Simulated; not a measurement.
**ZrAl2Cr13: random occupations of a lattice**

The task, for ZrAl2Cr13: place the elements on a lattice in several ways and compare the relaxed cells.

Method: DFT PBE, scalar-relativistic, plane waves, PAW.

## (1) Starting point

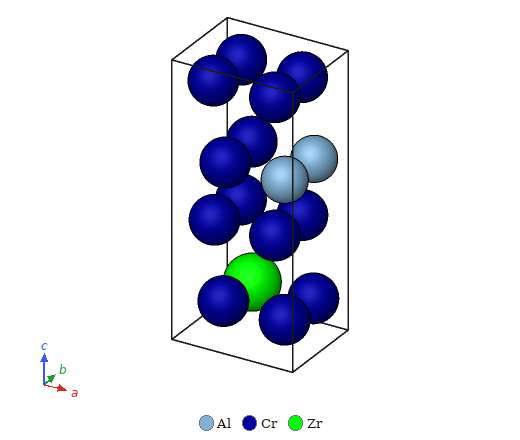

Start, viewed slightly off an axis; aluminium light blue, chromium blue, zirconium green. Each atom of the cell is drawn once.

The sites of an ideal hcp lattice, at a guessed lattice constant, take 2 Al, 13 Cr, 1 Zr (sublattices apart by semicolons), with a shake of 0.02 Å. Warren-Cowley parameters of the first shell (negative: unlike neighbours preferred): Al-Cr -0.03, Al-Zr +1.00, Cr-Zr -0.23. In a cell this small the draw can fall short of the order aimed at.

Structure file:

```
Al Cr Zr
1.0
     2.66495   -4.61582    0.00000
     2.66495    4.61582    0.00000
     0.00000    0.00000    8.52782
Al Cr Zr
2 13 1
Direct
  0.83008 0.16506 0.62339
  0.84089 0.66941 0.62315
  0.32415 0.15953 0.13054
  0.33707 0.16707 0.62717
  0.83226 0.15828 0.12408
  0.32579 0.66632 0.62443
  0.83628 0.66645 0.12400
  0.66986 0.33765 0.37881
  0.66816 0.34067 0.87294
  0.17113 0.33288 0.37724
  0.16352 0.32931 0.87469
  0.66728 0.83616 0.37630
  0.66674 0.83205 0.87040
  0.16288 0.82694 0.37399
  0.16137 0.83443 0.87248
  0.32986 0.66579 0.12232
```

## (2) Relaxing on a coarse mesh

A cheap relaxation: coarse mesh, no symmetry, loose thresholds.

The input, input.yaml:

```yaml
crystal:
  lattice:
    - [2.66494528, -4.6158206, 0.0]
    - [2.66494526, 4.6158206, 0.0]
    - [0.0, 0.0, 8.52782488]
  atoms:
    - { symbol: Al, position: [0.830081294, 0.165060658, 0.6233917961] }
    - { symbol: Al, position: [0.8408909567, 0.669407407, 0.6231474635] }
    - { symbol: Cr, position: [0.3241544247, 0.1595324059, 0.1305445677], spin: 3.0 }
    - { symbol: Cr, position: [0.3370702667, 0.1670705187, 0.6271715587], spin: -3.0 }
    - { symbol: Cr, position: [0.8322610662, 0.1582832355, 0.1240826708], spin: 3.0 }
    - { symbol: Cr, position: [0.3257876507, 0.6663196239, 0.6244337566], spin: 3.0 }
    - { symbol: Cr, position: [0.8362769648, 0.6664495078, 0.1239977314], spin: -3.0 }
    - { symbol: Cr, position: [0.669864396, 0.3376507276, 0.3788067217], spin: 3.0 }
    - { symbol: Cr, position: [0.6681576581, 0.3406726472, 0.8729389893], spin: 3.0 }
    - { symbol: Cr, position: [0.1711344475, 0.3328753601, 0.377240387], spin: 3.0 }
    - { symbol: Cr, position: [0.1635240662, 0.3293148433, 0.8746945067], spin: 3.0 }
    - { symbol: Cr, position: [0.6672814984, 0.8361556314, 0.3762996925], spin: 3.0 }
    - { symbol: Cr, position: [0.6667449098, 0.8320501345, 0.8704008439], spin: 3.0 }
    - { symbol: Cr, position: [0.1628785092, 0.8269382561, 0.3739921052], spin: -3.0 }
    - { symbol: Cr, position: [0.1613744901, 0.8344334432, 0.8724832897], spin: -3.0 }
    - { symbol: Zr, position: [0.3298588284, 0.6657867785, 0.1223243298] }
  symmetry: { detect: false }
basis:
  ecutwfc: 420
kpoints:
  mp_grid: { grid: [3, 3, 2], shift: [0.0, 0.0, 0.5] }
hamiltonian:
  xc: pbe
scf:
  occupations: { method: gaussian, width: 0.1 }
  lower_state_search: "off"
output:
  forces: true
  stress: true
  eigenvalues: true
  populations: true
magnetization:
  spin_polarized: true
relax:
  adjacent_minimum: "off"
  f_tol: 0.04
  max_steps: 50
  cell: { stress_tol: 0.3 }
```

Started as:

```
$ dft run input.yaml --threads 4 --pin off --max-ram 9216MiB --backend cpu --events-out ev --progress --plain --runs-dir out
```

The log of the run:

```text
Warning: RAYON_NUM_THREADS=4 ignored (pool sized by the plan → 4); use --threads N
Engine: dft, aarch64-unknown-linux-gnu
Pseudopotentials: kind: paw
Pseudopotential: Al, paw, valence charge 3, recommended cutoff 420 eV (normal), Al.paw
Pseudopotential: Cr, paw, valence charge 14, recommended cutoff 420 eV (normal), Cr.paw
Pseudopotential: Zr, paw, valence charge 12, recommended cutoff 420 eV (normal), Zr.paw
Functional definition: PBE
  parameter kappa = 0.804
  parameter beta = 0.06672455060314922
  exchange = pbe_x(kappa = kappa, mu = beta*pi^2/3)
  correlation = pbe_c(beta = beta)
Crystal: 16 atoms, lattice volume = 209.800 Å³
Basis set: ecut = 420 eV, 4055 PW (Γ), exchange–correlation on 72×72×120 points (8 copies of the dense FFT grid, shifted against one another)
Bands: 144, of which v1, the nominal top of the filled ones, is band 100 counted from 1 (99 counted from 0)
Symmetry: 1 space group operations
k-points: 9 of 18 (time reversal used)
Non-local potential: Al, projectors of the file, l = 0: 2, l = 1: 2, l = 2: 1
Non-local potential: Cr, projectors of the file, l = 0: 3, l = 1: 2, l = 2: 3, l = 3: 1
Non-local potential: Zr, projectors of the file, l = 0: 3, l = 1: 2, l = 2: 2, l = 3: 2
PAW form: soft (Blöchl's): semilocal exchange-correlation on the pseudo side does not see the compensation charge
PAW one-centre angular grid: Al, 110 points (default); XC on 64 Gauss nodes
PAW one-centre angular grid: Cr, 590 points (default); XC on 64 Gauss nodes
PAW one-centre angular grid: Zr, 590 points (default); XC on 64 Gauss nodes
Initial density: superposition of atomic densities (chi_scale 0.1, normalization cell)
Starting moments: Σ|m| = 39 μB on 13 of 16 sites
Initial wavefunctions: pseudopotential atomic-orbital guess
Functional: x = pbe(κ = 0.804, μ = 0.2195149727645171), c = pbe(β = 0.06672455060314922)
SCF iter   1: F=—  HF=-49184.612098 eV  |F-HF|=—  |Δ(HF+E_count)|=         —  Δρ=1.73e-1 (↑1.73e-1 ↓1.15e-1)  dr2=1.45e2  dr2_m=1.45e1  M=8.330 μB ∫|m|=21.984 μB  β_m=0.30  ethr=3.10e-3  ⟨swp⟩=4.6  Hψ=7896  notcnv=0  defer=14
preconditioner: auto → Kerker (q_TF=auto, 2.707 Å⁻¹)  [metal: Δε(μ)=0.003 eV  Ē_g=5.633 eV  σ=0.100 eV  W_gap=0.02  n_scr=66 (ndim 8)  ℏωp=24.0 eV  f_vac=0.000  D(μ)=22.27/eV (n_scr^D=310)]
spin=Collinear: Kerker preconditioning applied to the charge; magnetization (m = ρ↑ − ρ↓) channel mixes plain (no charge-response kernel on spin).
SCF iter   2: F=—  HF=-49163.847122 eV  |F-HF|=—  |Δ(HF+E_count)|=    2.08e1  Δρ=6.56e-2 (↑6.56e-2 ↓6.27e-2)  dr2=1.88e1  dr2_m=4.20e0  M=10.629 μB ∫|m|=27.531 μB  β_m=0.30  ethr=3.10e-3  ⟨swp⟩=2.2  Hψ=5012  notcnv=0  defer=567
SCF iter   3: F=—  HF=-49161.944935 eV  |F-HF|=—  |Δ(HF+E_count)|=    1.90e0  Δρ=6.67e-2 (↑6.67e-2 ↓3.73e-2)  dr2=2.15e1  dr2_m=2.60e0  M=10.174 μB ∫|m|=28.886 μB  β_m=0.30  ethr=3.10e-3  ⟨swp⟩=2.3  Hψ=3906  notcnv=0  defer=557
SCF iter   4: F=—  HF=-49160.979142 eV  |F-HF|=—  |Δ(HF+E_count)|=   9.66e-1  Δρ=3.56e-2 (↑3.13e-2 ↓3.56e-2)  dr2=1.61e0  dr2_m=1.69e0  M=10.772 μB ∫|m|=29.813 μB  β_m=0.30  ethr=3.10e-3  ⟨swp⟩=3.7  Hψ=3072  notcnv=0  defer=557
SCF iter   5: F=—  HF=-49160.974126 eV  |F-HF|=—  |Δ(HF+E_count)|=   5.02e-3  Δρ=3.20e-2 (↑3.20e-2 ↓2.47e-2)  dr2=1.24e0  dr2_m=1.35e0  M=10.167 μB ∫|m|=28.775 μB  β_m=0.30  ethr=8.06e-4  ⟨swp⟩=2.4  Hψ=3853  notcnv=0  defer=555
Mixer restart at iter 5: flushing history
spin-set hold released at iteration 5 (the charge has settled, or the pull on large starting moments outlasts its swing): the magnetisation degrees of freedom join the quasi-Newton model from the next iteration; the mixer history was flushed
SCF iter   6: F=—  HF=-49161.238604 eV  |F-HF|=—  |Δ(HF+E_count)|=   2.64e-1  Δρ=3.04e-2 (↑2.29e-2 ↓3.04e-2)  dr2=2.09e0  dr2_m=1.05e0  M=9.882 μB ∫|m|=27.942 μB  β_m=0.42  ethr=6.22e-4  ⟨swp⟩=3.4  Hψ=3138  notcnv=0  defer=555
[... 106 lines left out ...]
SCF iter 111: F=-49162.368246 eV  HF=-49162.368246 eV  |F-HF|=1.05e-8  |Δ(HF+E_count)|=    0.00e0  Δρ=6.98e-7 (↑5.61e-7 ↓6.98e-7)  dr2=1.07e-8  dr2_m=3.05e-11  M=-2.845 μB ∫|m|=17.103 μB  ethr=5.35e-12  ⟨swp⟩=1.0  Hψ=6029  notcnv=0
SCF 1 converged in 111 iterations: F = -49162.368246 eV  dr2 = 1.07e-8
relax step   1: F+E_penalty+E_count = -49162.36824627 eV  Δ(F+E_penalty+E_count) = +0.000e0 eV  max|allowed force component| = 9.721e-1 eV/Å  Δτ_max = 0.0000 Å  P = +1.018 GPa  Ω = 209.800 Å³  (111 SCF iters, dr2 threshold 1.00e-7 eV, accepted)
[... 55 lines left out ...]
relax step   2: F+E_penalty+E_count = -49162.93271589 eV  Δ(F+E_penalty+E_count) = -5.645e-1 eV  max|allowed force component| = 4.979e-1 eV/Å  Δτ_max = 0.0829 Å  P = -0.327 GPa  Ω = 210.779 Å³  energy of the carried Pulay correction = -4.337e-4 eV  (45 SCF iters, dr2 threshold 1.60e-6 eV, accepted)
[... 132 lines left out ...]
relax step   4: F+E_penalty+E_count = -49164.35852857 eV  Δ(F+E_penalty+E_count) = -5.777e-1 eV  max|allowed force component| = 2.180e0 eV/Å  Δτ_max = 0.1949 Å  P = +2.153 GPa  Ω = 209.343 Å³  energy of the carried Pulay correction = +2.030e-4 eV  (34 SCF iters, dr2 threshold 1.60e-6 eV, accepted)
[... 5 lines left out ...]
spin=Collinear: Kerker preconditioning applied to the charge; magnetization (m = ρ↑ − ρ↓) channel mixes plain (no charge-response kernel on spin).
[... 15 lines left out ...]
Step cancelled. What follows is not a result of the run: it is the report of the last solve that finished, which converged after 34 SCF iterations.
Magnetization: 2.3688 μB (101.1844 up, 98.8156 down)
Absolute magnetization: 17.4940 μB (∫|ρ↑−ρ↓|, with the PAW one-centre terms)
Spin contamination: 4.0488 ħ² per cell (⟨S²⟩ above its minimum at these occupations)
Per-site moments (μB) at R_I (Å): [(-0.01911332125961465, 0.9920549062376266), (-0.015448754680502311, 0.9796053501409038), (1.2299913894573236, 0.9456830806743743), (1.2293566195394527, 0.9578512214651385), (-0.8014520778481716, 0.9456830806743743), (1.0324432391966505, 0.9920549062376266), (-0.9061898932514804, 0.9523767947330277), (1.4290501321140858, 0.9967013054541548), (1.353122834271325, 1.0067947304477345), (-1.2126995647187213, 0.9718136762079588), (-1.0895903015373074, 0.9547425470244866), (1.3272002307225805, 0.9718136762079588), (1.0650364608114908, 0.9547425470244866), (-1.2566828221825905, 0.9975688545886127), (-1.3626337881323556, 1.0067947304477345), (0.04837021921590769, 1.0034340717394867)]
Free energy (F): -49164.358529 eV
Harris-Foulkes:  -49164.358529 eV  (|F-HF|=1.20e-7)
Internal energy: -49164.287488 eV  (E = F + TS)
E sigma→0 (E₀):  -49164.323008 eV
Entropy (-TS):   -0.071040 eV (-4.440 meV/atom)
Fermi energy:    16.467709 eV
--- Per-component energies (eV) ---
  E_band       = -2340.740558
  E_kinetic    = 4851.795403
  E_local      = -19675.660867  (includes V_loc(G=0)·N_el)
  E_nonlocal   = 1143.508654
  E_hartree    = 8566.164925
  E_xc         = -2059.979159
  E_vxc        = -2568.892822  (∫ρ·V_xc dr)
  E_paw        = -19438.480233  (= ΣΔE_a)
  E_vpaw       = -3223.833302  (= ΣTr[D̂ρ^β])
  E_aug_tail   = 0.006940  (compensation charges beyond the density's cutoff)
  E_ewald      = -22551.643151
  E_smearing   = -0.071040  (= −TS)
  E_closure    = 0.000000  (closes the sum)
  Σ components = -49164.358529   (vs F -49164.358529, Δ=0.00e0)
--- Forces (eV/Å), atoms counted from 1 ---
  atom   1  Al    -0.09739469     0.53707887    -0.21160866
  atom   2  Al     0.36988029    -0.33231530    -0.47135826
  atom   3  Cr     0.44474635    -0.11224152    -0.03368423
  atom   4  Cr    -2.18010705     0.52838324    -0.26613406
  atom   5  Cr    -0.42470134     0.81300536     0.44351642
  atom   6  Cr    -1.55680346     0.29911488    -0.00053792
  atom   7  Cr    -0.42265269    -0.31711788     0.22129017
  atom   8  Cr    -0.04695367     0.08081564     1.13675158
  atom   9  Cr     0.23666727    -0.19133642    -0.95502555
  atom  10  Cr     1.17943818     0.48270075    -1.19853108
  atom  11  Cr     1.17128020     0.34294798     1.21784060
  atom  12  Cr    -0.10219976    -0.53267302    -0.24142824
  atom  13  Cr     0.34161586    -0.14046569     0.93206781
  atom  14  Cr     0.51369457    -0.84826252    -1.24302392
  atom  15  Cr     0.23555556    -0.65233829     0.72326495
  atom  16  Zr     0.33798096     0.04270379    -0.05337578
  max |Σ_I F_I| component: 4.66e-5 eV/Å
--- Stress (GPa, compression-positive) ---
        7.258372       3.397437      -2.036241
        3.397430       5.678807       2.005465
       -2.036240       2.005467      -6.691100
  P = ⅓ Tr σ = 2.0820 GPa (20.820 kbar)
--- Band table (eV; the first three rows and the last of 18) ---
[... 4 lines left out ...]
End of that report.
Error: SIGTERM received: cancelled by the caller after 16 completed SCF iterations
```

Wall time 13 min (4 threads of Arm Neoverse V1, shared host).

Relaxation path:

| step | energy from step 1 (eV/cell) | largest force component (eV/Å) | pressure (GPa) | volume (Å³) |
| --- | --- | --- | --- | --- |
| 1 | 0.0000 | 0.9721 | 1.02 | 209.80 |
| 2 | -0.5645 | 0.4979 | -0.33 | 210.78 |
| 3 | -1.4126 | 1.6465 | 0.87 | 209.73 |
| 4 | -1.9903 | 2.1801 | 2.15 | 209.34 |

Step 1 is the start. Time ran out after 4 steps; the run had not converged.

| input's cell | before | last step | change |
| --- | --- | --- | --- |
| a (Å) | 5.330 | 5.148 | -3.4 % |
| b (Å) | 5.330 | 5.572 | +4.5 % |
| c (Å) | 8.528 | 8.953 | +5.0 % |
| α (°) | 90.00 | 91.35 | +1.35° |
| β (°) | 90.00 | 87.15 | -2.85° |
| γ (°) | 120.00 | 125.29 | +5.29° |
| volume (Å³/atom) | 13.11 | 13.08 | -0.2 % |

Largest move: Cr3, 0.41 Å, apart from the change of the cell.

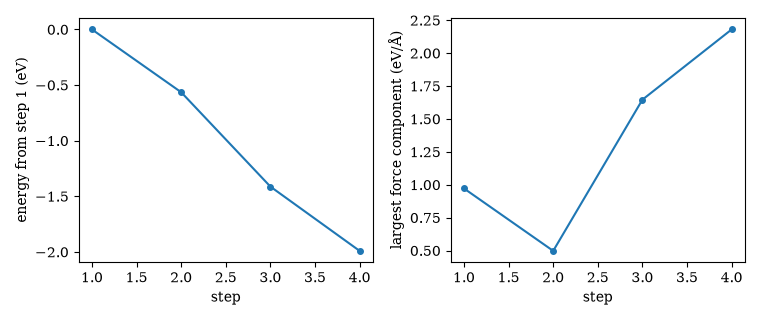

How energy and force went from step to step.

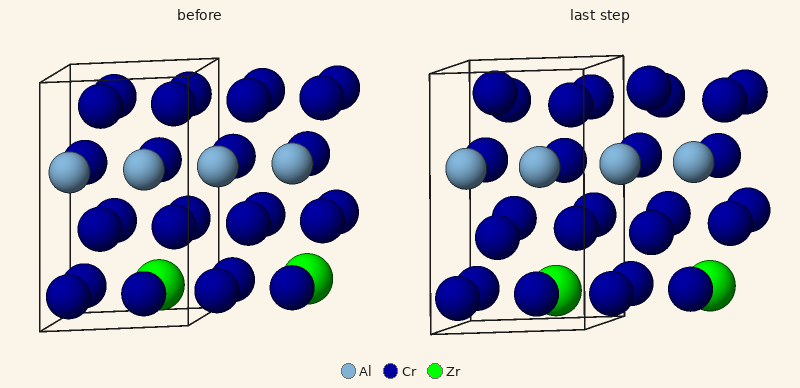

Before and after, at one scale, seen slightly off an axis. 1×2×1 cells are drawn; atoms on the faces stand again on the opposite ones.

## (3) What came out

| quantity | value |
| --- | --- |
| elements placed on the hcp lattice with like neighbours | no single point at tighter settings |

No relaxation got far enough in its time for a final cell, so nothing is quoted.
